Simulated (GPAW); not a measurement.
# Deformation density of TaSi₂

TaSi₂ in the hexagonal space group P6₂22, a = 4.805 Å and c = 6.613 Å. Plotted is the density by PBE in GPAW (a 450 eV cutoff and 6 × 6 × 4 k-points) minus the superposed densities of free spherical atoms, in a plane that holds the shortest Si–Si distance. The geometry is the one relaxed with PBE. Orange marks more electrons than in the free atoms, purple fewer; grey discs hide the 0.65 Å about each nucleus in or near the plane.

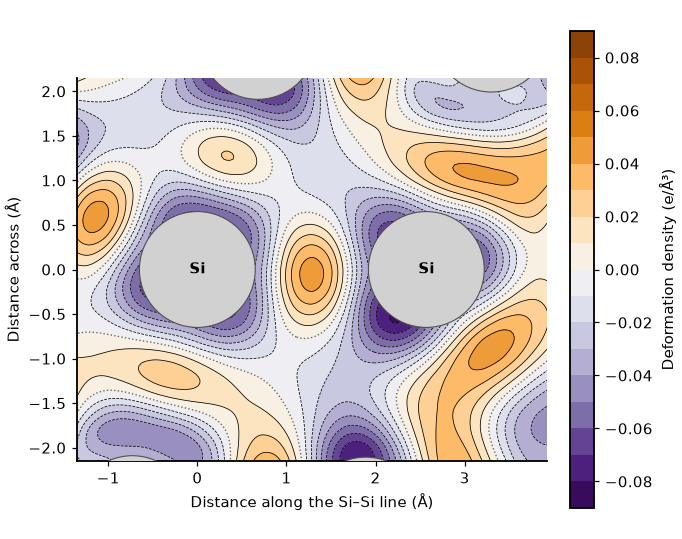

The two atoms are 2.57 Å apart, and the deformation density between them is highest about halfway, at 0.050 e/Å³. Counted over the region closer to an atom than to any other, the charges are Si −0.06 e and Ta +0.11 e (positive where electrons were lost). Charges counted in this way are much smaller than oxidation numbers. The run says nothing on whether this crystal structure is the stable one.

Values given without a source come from calculations.

Cost of the run (GPAW, SCF and density, PBE, TaSi2, 9 atoms, k-mesh 6×6×4, cutoff 450 eV): 29 s of wall time on 4 MPI ranks of Arm Neoverse V2, shared host.
